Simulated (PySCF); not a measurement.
Run report: C$_{2}$H$_{7}$AlO, property calculation

System: C$_{2}$H$_{7}$AlO (AlMe2(OH)).
Method: PBE/def2-TZVP, RKS (PySCF 2.14.0).

The geometry comes from this level: GFN2-xTB.

Figures and captions count atoms from 1; PySCF's output counts them from 0.

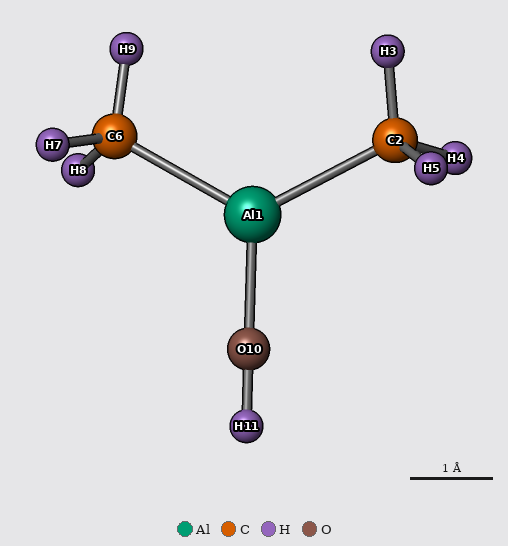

The structure as given in the input (ball-and-stick view, seen at a tilt; atoms are numbered from 1 in the order of the input). Sticks mark near contacts. Bond lengths as drawn: Al–C 2.00 Å, Al–O 1.65 Å, C–H 1.09 Å and H–O 0.95 Å.

## Input file (run.py)
```python
import numpy
from pyscf import gto, scf, dft, lo

molecule = gto.Mole()
molecule.atom = '''
Al  -0.186670  -0.324060   0.121880
C    1.785390  -0.442660  -0.183380
H    2.246580   0.528400  -0.368860
H    2.021220  -1.078020  -1.041490
H    2.294560  -0.888580   0.674940
C   -1.266100   1.337490  -0.144210
H   -1.668600   1.712210   0.801210
H   -2.128830   1.148380  -0.789470
H   -0.694280   2.151300  -0.594320
O   -0.975270  -1.681790   0.620720
H   -1.427990  -2.462660   0.902990
'''
molecule.basis = 'def2-tzvp'
molecule.max_memory = 1860
molecule.verbose = 3
molecule.build()

mf = dft.RKS(molecule, xc='pbe')
mf.conv_tol = 1e-10
mf.grids.level = 4
mf.kernel()
if not mf.converged:
    mf = mf.newton().run(mf.mo_coeff, mf.mo_occ)

energy = mf.e_tot
print(f'total energy: {energy:.8f} hartree')
dip = mf.dip_moment()
pop, q = mf.mulliken_pop()
quad = mf.quad_moment()
occ = mf.mo_coeff[:, mf.mo_occ > 0]
iaos = lo.vec_lowdin(lo.iao.iao(molecule, occ), mf.get_ovlp())
c = iaos.T @ mf.get_ovlp() @ occ
pop_iao, q_iao = scf.hf.mulliken_pop(lo.iao.reference_mol(molecule), (c * mf.mo_occ[mf.mo_occ > 0]) @ c.T, numpy.eye(c.shape[0]), verbose=0)
print('IAO charges', numpy.round(q_iao, 4))
```

Launched with:
```bash
OMP_NUM_THREADS=1 python run.py
```

## Log
```
converged SCF energy = -397.877876360009
total energy: -397.87787636 hartree
Dipole moment(X, Y, Z, Debye): -0.38445, -0.67320,  0.24066
 ** Mulliken pop  **
pop of  0 Al 1s           2.00269
pop of  0 Al 2s           0.63234
pop of  0 Al 3s           1.33672
pop of  0 Al 4s           0.75683
pop of  0 Al 5s           0.20682
pop of  0 Al 2px          0.98836
pop of  0 Al 2py          0.98655
pop of  0 Al 2pz          0.97334
pop of  0 Al 3px          0.73067
pop of  0 Al 3py          0.73080
pop of  0 Al 3pz          0.72939
pop of  0 Al 4px          0.29681
pop of  0 Al 4py          0.29641
pop of  0 Al 4pz          0.29674
pop of  0 Al 5px          0.39369
pop of  0 Al 5py          0.34236
pop of  0 Al 5pz          0.13454
pop of  0 Al 6px          0.11157
pop of  0 Al 6py          0.06174
pop of  0 Al 6pz          0.06102
pop of  0 Al 3dxy         0.07127
pop of  0 Al 3dyz         0.03296
pop of  0 Al 3dz^2        0.01912
pop of  0 Al 3dxz         0.02399
pop of  0 Al 3dx2-y2      0.08169
pop of  0 Al 4dxy         0.01029
pop of  0 Al 4dyz         0.01489
pop of  0 Al 4dz^2        0.00780
pop of  0 Al 4dxz         0.01139
pop of  0 Al 4dx2-y2     -0.01509
pop of  0 Al 4f-3         0.02925
pop of  0 Al 4f-2         0.00970
pop of  0 Al 4f-1         0.00630
pop of  0 Al 4f+0         0.00578
pop of  0 Al 4f+1         0.00465
pop of  0 Al 4f+2         0.00860
pop of  0 Al 4f+3         0.01240
pop of  1 C 1s            0.85386
pop of  1 C 2s            1.11645
pop of  1 C 3s            0.51425
pop of  1 C 4s            0.64838
pop of  1 C 5s            0.12428
pop of  1 C 2px           0.45672
pop of  1 C 2py           0.43881
pop of  1 C 2pz           0.43509
pop of  1 C 3px           0.48441
pop of  1 C 3py           0.42887
pop of  1 C 3pz           0.42952
pop of  1 C 4px           0.25856
pop of  1 C 4py           0.19094
pop of  1 C 4pz           0.18825
pop of  1 C 3dxy          0.00182
pop of  1 C 3dyz          0.00272
pop of  1 C 3dz^2         0.00152
pop of  1 C 3dxz          0.00152
pop of  1 C 3dx2-y2       0.00093
pop of  1 C 4dxy          0.00301
pop of  1 C 4dyz          0.00056
pop of  1 C 4dz^2         0.00071
pop of  1 C 4dxz          0.00074
pop of  1 C 4dx2-y2      -0.00009
pop of  1 C 4f-3          0.00003
pop of  1 C 4f-2         -0.00000
pop of  1 C 4f-1          0.00050
pop of  1 C 4f+0          0.00001
pop of  1 C 4f+1          0.00012
pop of  1 C 4f+2          0.00012
pop of  1 C 4f+3          0.00033
pop of  2 H 1s            0.27184
pop of  2 H 2s            0.46189
pop of  2 H 3s            0.10859
pop of  2 H 2px           0.00824
pop of  2 H 2py           0.00970
pop of  2 H 2pz           0.00511
pop of  3 H 1s            0.27003
pop of  3 H 2s            0.46242
pop of  3 H 3s            0.11131
pop of  3 H 2px           0.00772
pop of  3 H 2py           0.00701
pop of  3 H 2pz           0.00867
pop of  4 H 1s            0.27040
pop of  4 H 2s            0.46153
pop of  4 H 3s            0.10959
pop of  4 H 2px           0.00869
pop of  4 H 2py           0.00596
pop of  4 H 2pz           0.00875
pop of  5 C 1s            0.85386
pop of  5 C 2s            1.11646
pop of  5 C 3s            0.51422
pop of  5 C 4s            0.64877
pop of  5 C 5s            0.12427
pop of  5 C 2px           0.44456
pop of  5 C 2py           0.45102
pop of  5 C 2pz           0.43444
pop of  5 C 3px           0.44699
pop of  5 C 3py           0.46639
pop of  5 C 3pz           0.42948
pop of  5 C 4px           0.21895
pop of  5 C 4py           0.23184
pop of  5 C 4pz           0.18724
pop of  5 C 3dxy          0.00156
pop of  5 C 3dyz          0.00169
pop of  5 C 3dz^2         0.00116
pop of  5 C 3dxz          0.00305
pop of  5 C 3dx2-y2       0.00103
pop of  5 C 4dxy          0.00068
pop of  5 C 4dyz          0.00123
pop of  5 C 4dz^2         0.00053
pop of  5 C 4dxz          0.00046
pop of  5 C 4dx2-y2       0.00205
pop of  5 C 4f-3          0.00003
pop of  5 C 4f-2          0.00036
pop of  5 C 4f-1          0.00006
pop of  5 C 4f+0          0.00019
pop of  5 C 4f+1          0.00022
pop of  5 C 4f+2         -0.00001
pop of  5 C 4f+3          0.00026
pop of  6 H 1s            0.26997
pop of  6 H 2s            0.46234
pop of  6 H 3s            0.11133
pop of  6 H 2px           0.00655
pop of  6 H 2py           0.00732
pop of  6 H 2pz           0.00952
pop of  7 H 1s            0.27018
pop of  7 H 2s            0.46163
pop of  7 H 3s            0.11001
pop of  7 H 2px           0.00943
pop of  7 H 2py           0.00689
pop of  7 H 2pz           0.00707
pop of  8 H 1s            0.27161
pop of  8 H 2s            0.46196
pop of  8 H 3s            0.10894
pop of  8 H 2px           0.00722
pop of  8 H 2py           0.00984
pop of  8 H 2pz           0.00595
pop of  9 O 1s            0.79151
pop of  9 O 2s            1.17837
pop of  9 O 3s            0.56650
pop of  9 O 4s            0.90036
pop of  9 O 5s            0.24861
pop of  9 O 2px           0.67365
pop of  9 O 2py           0.60978
pop of  9 O 2pz           0.66694
pop of  9 O 3px           0.65593
pop of  9 O 3py           0.59193
pop of  9 O 3pz           0.65949
pop of  9 O 4px           0.37297
pop of  9 O 4py           0.18753
pop of  9 O 4pz           0.41865
pop of  9 O 3dxy          0.00036
pop of  9 O 3dyz          0.00013
pop of  9 O 3dz^2         0.00010
pop of  9 O 3dxz          0.00004
pop of  9 O 3dx2-y2       0.00012
pop of  9 O 4dxy          0.00184
pop of  9 O 4dyz          0.00080
pop of  9 O 4dz^2         0.00057
pop of  9 O 4dxz          0.00033
pop of  9 O 4dx2-y2       0.00110
pop of  9 O 4f-3          0.00025
pop of  9 O 4f-2          0.00033
pop of  9 O 4f-1          0.00021
pop of  9 O 4f+0          0.00019
pop of  9 O 4f+1          0.00007
pop of  9 O 4f+2          0.00015
pop of  9 O 4f+3          0.00058
pop of  10 H 1s           0.26049
pop of  10 H 2s           0.33934
pop of  10 H 3s           0.05075
pop of  10 H 2px          0.01808
pop of  10 H 2py          0.01928
pop of  10 H 2pz          0.01704
 ** Mulliken atomic charges  **
charge of    0Al =      0.59560
charge of    1C =     -0.58293
charge of    2H =      0.13463
charge of    3H =      0.13283
charge of    4H =      0.13508
charge of    5C =     -0.58306
charge of    6H =      0.13297
charge of    7H =      0.13480
charge of    8H =      0.13447
charge of    9O =     -0.52941
charge of   10H =      0.29502
Traceless quadrupole moment (Debye*A):

IAO charges [ 1.1214 -0.8248  0.156   0.1604  0.1599 -0.8242  0.1603  0.1597  0.1556
 -0.8036  0.3793]
```

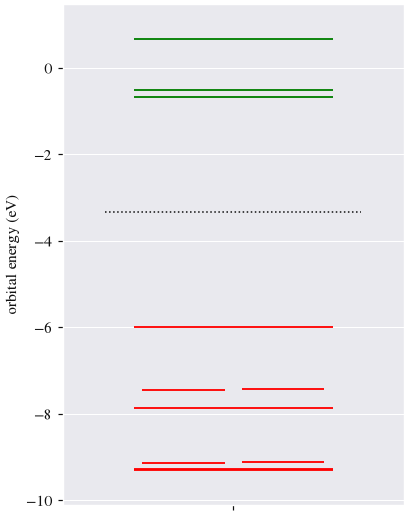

Orbital energies near the frontier; the dotted line parts filled from empty levels, and levels within 0.02 eV of each other stand side by side. Highest filled −6.00 eV, lowest empty −0.67 eV, 5.33 eV apart.

## Summary

| quantity | value |
| --- | --- |
| outcome | converged |
| total energy | −397.877876 hartree |
| basis functions | 172 |
| HOMO | −6.00 eV |
| LUMO | −0.67 eV |
| dipole moment | 0.81 D |
| hardware | 1 thread of Arm Neoverse V1, 24 GiB of memory available, shared host |
| wall time | 44 s |
| peak memory | 1.4 GiB |
